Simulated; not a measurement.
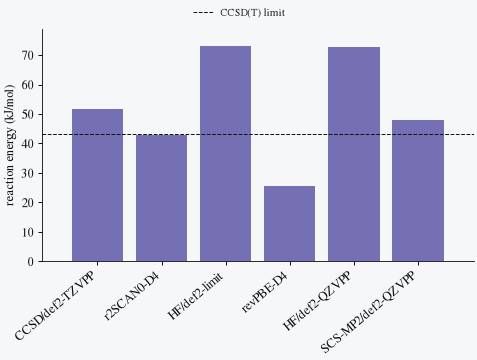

Electronic reaction energy of CH₈GeOSi (C[SiH2][O][GeH3]) + CH₄S₂ (CSS) → C₂H₈S₂Si (C[SiH2]SSC) + GeH₄O ([OH][GeH3]) (SMILES in brackets) at several levels (functionals in def2-TZVPP unless a basis is named), isolated molecules at PBE0-D4 triple-zeta geometries, minima by their frequencies, no zero-point or thermal terms. The line is frozen-core CCSD(T) at the basis limit (MP2 extrapolated from triple and quadruple zeta, plus CCSD(T) less MP2 in a smaller set). The distance of CCSD/def2-TZVPP and SCS-MP2/def2-QZVPP to the limit includes basis error.

### What do zero-point energy and temperature add?

Zero-point change 4.3 kJ/mol; at 298.15 K and 1 bar the CCSD(T) limit plus thermal terms gives an enthalpy of reaction of 47.9 and a free energy of 53.3 kJ/mol (harmonic PBE0-D4 modes, ideal gas).

### What range do the values span, the line included?

From 25.4 kJ/mol (revPBE-D4) to 73.1 kJ/mol (HF/def2-limit).

Known limits of this run: no scalar relativity up to krypton; outer-core shells are correlated without core-valence functions, which makes the correlated values less sure; one conformer of each flexible molecule.
